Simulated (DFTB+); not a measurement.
## CH₅Cl₃GaN: geometry relaxation (part 2 of 2)

Continued. System: CH₅Cl₃GaN (Ga(NH2Me)Cl3). Method: GFN1-xTB, R-SCC, dispersion built in (DFTB+ 25.1). The geometry comes from this level: GFN2-xTB.

Geometry of the input (Å):
```
Ga -0.2398  -0.3916  -1.6881
N  -0.2445  -0.4130  0.5789
C  0.4323  0.7153  1.2267
H  0.1860  -1.2922  0.8675
H  -1.2219  -0.4490  0.8704
H  0.3879  0.6464  2.3166
H  1.4742  0.7329  0.9072
H  -0.0391  1.6430  0.9029
Cl 1.8378  -0.4048  -2.0164
Cl -1.2808  1.4097  -2.0019
Cl -1.2921  -2.1968  -1.9638
```

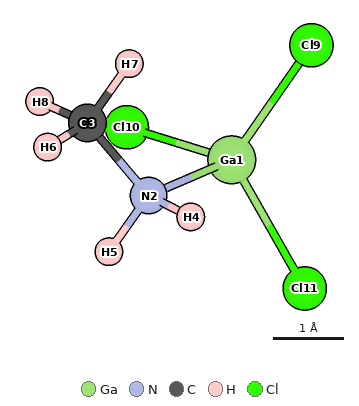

**Figure 1.** The geometry at step 5 of the log (ball-and-stick view, seen at a tilt; atoms are numbered from 1 in the order of the input).

What the program printed, continued:
```
Total Energy:                      -22.3127828803 H         -607.1617 eV
Extrapolated to 0K:                -22.3127828803 H         -607.1617 eV
Total Mermin free energy:          -22.3127828803 H         -607.1617 eV
Force related energy:              -22.3127828803 H         -607.1617 eV

total energy  -2.2312783E+01 H       energy change -1.0526411E-04 H
gradient norm  6.1134641E-03 H/a0    max. gradient  3.3724704E-03 H/a0
step length    3.5252232E-02 a0      max. step      1.8636816E-02 a0

--------------------------------------------------------------------------------

***  Geometry step: 8

 iSCC Total electronic   Diff electronic      SCC error
    1   -0.22425234E+02    0.00000000E+00    0.18998219E-02
    2   -0.22425234E+02   -0.35626972E-03    0.15028671E-02
    3   -0.22425234E+02   -0.16215839E-07    0.16305103E-03
    4   -0.22425234E+02   -0.88816208E-08    0.20966989E-04
    5   -0.22425234E+02   -0.38681911E-08    0.59569780E-05

Total Energy:                      -22.3128252745 H         -607.1629 eV
Extrapolated to 0K:                -22.3128252745 H         -607.1629 eV
Total Mermin free energy:          -22.3128252745 H         -607.1629 eV
Force related energy:              -22.3128252745 H         -607.1629 eV

total energy  -2.2312825E+01 H       energy change -4.2394207E-05 H
gradient norm  3.3794386E-03 H/a0    max. gradient  2.0136389E-03 H/a0
step length    1.7080072E-02 a0      max. step      7.2580848E-03 a0

--------------------------------------------------------------------------------

***  Geometry step: 9

 iSCC Total electronic   Diff electronic      SCC error
    1   -0.22424882E+02    0.00000000E+00    0.85251648E-03
    2   -0.22424882E+02    0.35226470E-03    0.66248798E-03
    3   -0.22424882E+02   -0.24523885E-07    0.23918727E-03
    4   -0.22424882E+02   -0.12213064E-07    0.46827933E-04
    5   -0.22424882E+02   -0.34295162E-08    0.30630924E-05

Total Energy:                      -22.3128395334 H         -607.1633 eV
Extrapolated to 0K:                -22.3128395334 H         -607.1633 eV
Total Mermin free energy:          -22.3128395334 H         -607.1633 eV
Force related energy:              -22.3128395334 H         -607.1633 eV

total energy  -2.2312840E+01 H       energy change -1.4258834E-05 H
gradient norm  2.1952423E-03 H/a0    max. gradient  1.0360477E-03 H/a0
step length    7.3923246E-03 a0      max. step      3.2989448E-03 a0

--------------------------------------------------------------------------------

***  Geometry step: 10

 iSCC Total electronic   Diff electronic      SCC error
    1   -0.22424438E+02    0.00000000E+00    0.12089785E-02
    2   -0.22424438E+02    0.44410788E-03    0.78939202E-03
    3   -0.22424438E+02   -0.44467146E-07    0.20212921E-03
    4   -0.22424438E+02   -0.22646777E-07    0.30761106E-04
    5   -0.22424438E+02   -0.14472725E-08    0.38365135E-05

Total Energy:                      -22.3128456326 H         -607.1634 eV
Extrapolated to 0K:                -22.3128456326 H         -607.1634 eV
Total Mermin free energy:          -22.3128456326 H         -607.1634 eV
Force related energy:              -22.3128456326 H         -607.1634 eV

total energy  -2.2312846E+01 H       energy change -6.0991996E-06 H
gradient norm  1.6036468E-03 H/a0    max. gradient  5.9467244E-04 H/a0
step length    4.9470572E-03 a0      max. step      2.8524157E-03 a0

Geometry converged

--------------------------------------------------------------------------------
--------------------------------------------------------------------------------
Pre-SCC initialisation                 +       0.06 ( 18.7%)       0.06 ( 15.4%)
SCC                                    +       0.14 ( 44.8%)       0.22 ( 56.0%)
Post-SCC processing                    +       0.11 ( 35.9%)       0.11 ( 27.9%)
--------------------------------------------------------------------------------
Missing                                +       0.00 (  0.7%)       0.00 (  0.7%)
Total                                  =       0.32 (100.0%)       0.40 (100.0%)
--------------------------------------------------------------------------------
```

Trajectory as extended XYZ (Å, eV, eV/Å), 11 frames, from step=0 to step=10:
```
11
Properties=species:S:1:pos:R:3 step=0 energy=-607.08638
Ga   -0.2398   -0.3916   -1.6881
N    -0.2445   -0.4130    0.5789
C     0.4323    0.7153    1.2267
H     0.1860   -1.2922    0.8675
H    -1.2219   -0.4490    0.8704
H     0.3879    0.6464    2.3166
H     1.4742    0.7329    0.9072
H    -0.0391    1.6430    0.9029
Cl    1.8378   -0.4048   -2.0164
Cl   -1.2808    1.4097   -2.0019
Cl   -1.2921   -2.1968   -1.9638
11
Properties=species:S:1:pos:R:3 step=1 energy=-607.10309
Ga   -0.2401   -0.3920   -1.6809
N    -0.2461   -0.4156    0.5749
C     0.4323    0.7151    1.2262
H     0.1848   -1.2888    0.8683
H    -1.2184   -0.4484    0.8712
H     0.3874    0.6456    2.3168
H     1.4744    0.7326    0.9076
H    -0.0395    1.6431    0.9033
Cl    1.8430   -0.4049   -2.0183
Cl   -1.2834    1.4142   -2.0038
Cl   -1.2945   -2.2010   -1.9654
11
Properties=species:S:1:pos:R:3 step=2 energy=-607.14061
Ga   -0.2411   -0.3934   -1.6452
N    -0.2481   -0.4189    0.5554
C     0.4305    0.7121    1.2221
H     0.1811   -1.2770    0.8735
H    -1.2063   -0.4461    0.8763
H     0.3844    0.6406    2.3160
H     1.4752    0.7309    0.9095
H    -0.0414    1.6431    0.9053
Cl    1.8652   -0.4053   -2.0274
Cl   -1.2946    1.4331   -2.0126
Cl   -1.3050   -2.2191   -1.9729
11
Properties=species:S:1:pos:R:3 step=3 energy=-607.14499
Ga   -0.2411   -0.3936   -1.6347
N    -0.2465   -0.4163    0.5512
C     0.4299    0.7112    1.2202
H     0.1810   -1.2754    0.8751
H    -1.2048   -0.4454    0.8780
H     0.3829    0.6380    2.3141
H     1.4751    0.7303    0.9102
H    -0.0419    1.6427    0.9060
Cl    1.8687   -0.4054   -2.0298
Cl   -1.2964    1.4361   -2.0151
Cl   -1.3069   -2.2223   -1.9752
11
Properties=species:S:1:pos:R:3 step=4 energy=-607.14957
Ga   -0.2409   -0.3934   -1.6208
N    -0.2439   -0.4118    0.5483
C     0.4298    0.7109    1.2176
H     0.1815   -1.2737    0.8768
H    -1.2035   -0.4442    0.8796
H     0.3800    0.6331    2.3097
H     1.4748    0.7294    0.9111
H    -0.0425    1.6421    0.9070
Cl    1.8695   -0.4055   -2.0329
Cl   -1.2970    1.4369   -2.0181
Cl   -1.3078   -2.2239   -1.9780
11
Properties=species:S:1:pos:R:3 step=5 energy=-607.15391
Ga   -0.2405   -0.3930   -1.6066
N    -0.2415   -0.4079    0.5478
C     0.4302    0.7117    1.2150
H     0.1824   -1.2717    0.8777
H    -1.2022   -0.4424    0.8805
H     0.3761    0.6266    2.3040
H     1.4749    0.7287    0.9118
H    -0.0432    1.6419    0.9078
Cl    1.8666   -0.4057   -2.0359
Cl   -1.2958    1.4344   -2.0212
Cl   -1.3071   -2.2226   -1.9809
11
Properties=species:S:1:pos:R:3 step=6 energy=-607.15889
Ga   -0.2400   -0.3926   -1.5892
N    -0.2397   -0.4048    0.5493
C     0.4314    0.7138    1.2122
H     0.1840   -1.2687    0.8780
H    -1.2003   -0.4395    0.8808
H     0.3704    0.6171    2.2967
H     1.4759    0.7280    0.9124
H    -0.0442    1.6425    0.9085
Cl    1.8592   -0.4059   -2.0395
Cl   -1.2924    1.4280   -2.0248
Cl   -1.3044   -2.2180   -1.9843
11
Properties=species:S:1:pos:R:3 step=7 energy=-607.16175
Ga   -0.2399   -0.3926   -1.5793
N    -0.2400   -0.4053    0.5509
C     0.4325    0.7156    1.2110
H     0.1857   -1.2665    0.8776
H    -1.1992   -0.4370    0.8804
H     0.3666    0.6106    2.2933
H     1.4776    0.7281    0.9124
H    -0.0449    1.6441    0.9086
Cl    1.8520   -0.4061   -2.0416
Cl   -1.2890    1.4217   -2.0270
Cl   -1.3013   -2.2127   -1.9862
11
Properties=species:S:1:pos:R:3 step=8 energy=-607.16291
Ga   -0.2402   -0.3930   -1.5762
N    -0.2411   -0.4072    0.5509
C     0.4329    0.7161    1.2111
H     0.1868   -1.2656    0.8773
H    -1.1990   -0.4356    0.8801
H     0.3650    0.6080    2.2938
H     1.4791    0.7288    0.9120
H    -0.0451    1.6458    0.9082
Cl    1.8482   -0.4062   -2.0426
Cl   -1.2871    1.4183   -2.0280
Cl   -1.2994   -2.2094   -1.9868
11
Properties=species:S:1:pos:R:3 step=9 energy=-607.16329
Ga   -0.2406   -0.3935   -1.5757
N    -0.2419   -0.4085    0.5500
C     0.4327    0.7159    1.2115
H     0.1876   -1.2655    0.8774
H    -1.1992   -0.4349    0.8802
H     0.3647    0.6075    2.2956
H     1.4799    0.7295    0.9118
H    -0.0449    1.6468    0.9080
Cl    1.8472   -0.4062   -2.0431
Cl   -1.2867    1.4174   -2.0285
Cl   -1.2988   -2.2083   -1.9871
11
Properties=species:S:1:pos:R:3 step=10 energy=-607.16346
Ga   -0.2410   -0.3940   -1.5755
N    -0.2422   -0.4089    0.5490
C     0.4324    0.7155    1.2119
H     0.1881   -1.2657    0.8776
H    -1.1996   -0.4344    0.8804
H     0.3647    0.6075    2.2971
H     1.4801    0.7301    0.9117
H    -0.0444    1.6473    0.9080
Cl    1.8471   -0.4063   -2.0438
Cl   -1.2867    1.4172   -2.0291
Cl   -1.2986   -2.2081   -1.9874
```

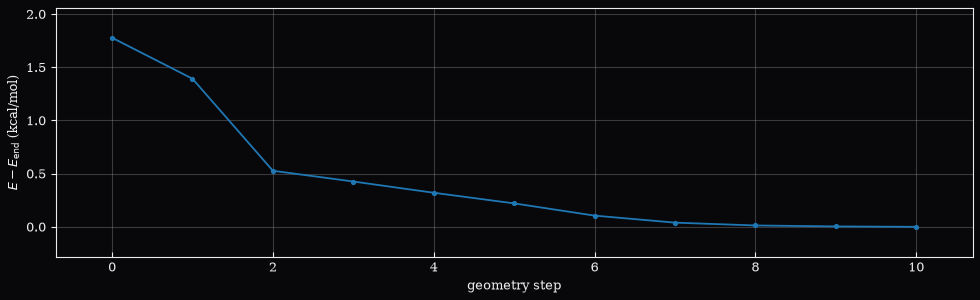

**Figure 2.** Progress of the relaxation, step by step (steps are counted from 0).

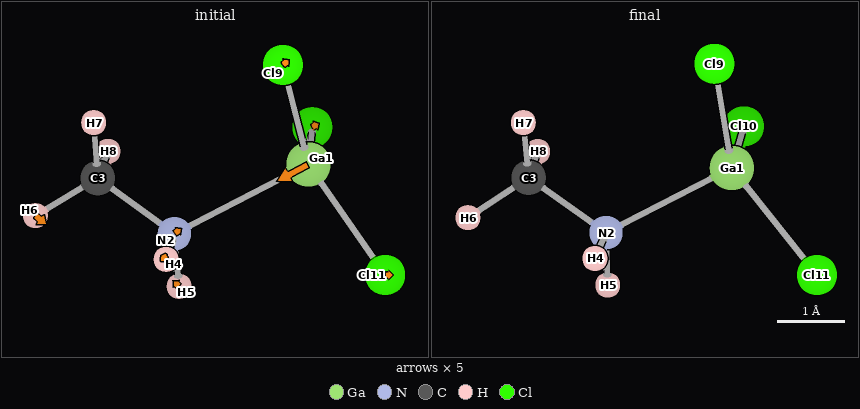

**Figure 3.** Before (left) and after (right) the relaxation, at one scale (ball-and-stick view, seen at a tilt). The orange arrows give the displacements, magnified 5 times. Over 10 geometry steps the energy falls by 1.78 kcal/mol. The atom that moves furthest after the best rigid fit is Ga1 (0.11 Å). Largest moves by element: Ga 0.11 Å, H 0.05 Å, N 0.03 Å, Cl 0.03 Å, C 0.01 Å. Distances before and after: Ga1–N2 2.267 → 2.125 Å, Ga1–Cl10 2.104 → 2.140 Å, Ga1–Cl11 2.108 → 2.140 Å, N2–H4 1.021 → 1.013 Å. Among the angles that change: N2–Ga1–Cl11 97.0° → 100.7°, N2–Ga1–Cl9 99.1° → 102.7°, Ga1–N2–H4 106.9° → 109.3°. (Atoms are counted from 1 in the order of the input.)

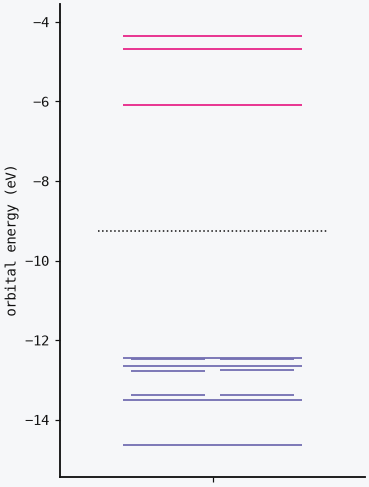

**Figure 4.** Orbital energies near the frontier; the dotted line parts filled from empty levels, and levels within 0.02 eV of each other stand side by side. Highest filled −12.45 eV, lowest empty −6.08 eV, 6.37 eV apart.

Results in brief:

```csv
quantity,value
outcome,converged
Mermin free energy,−22.312846 hartree
basis functions,54
largest force,0.036 eV/Å
HOMO,−12.45 eV
LUMO,−6.08 eV
dipole moment,7.75 D
hardware,"1 thread of AMD EPYC (Zen 3), 32 GiB of memory available, shared host"
peak memory,0.073 GiB
```

Settings noted for this run: optimiser.

The DFTB+ run behind this (11 atoms in its input) needed 0.46 s (wall time) on one thread of AMD EPYC 7R43 (Zen 3). Launch command: `dftb+ > output.log`. The machine was shared, so the time is rough.
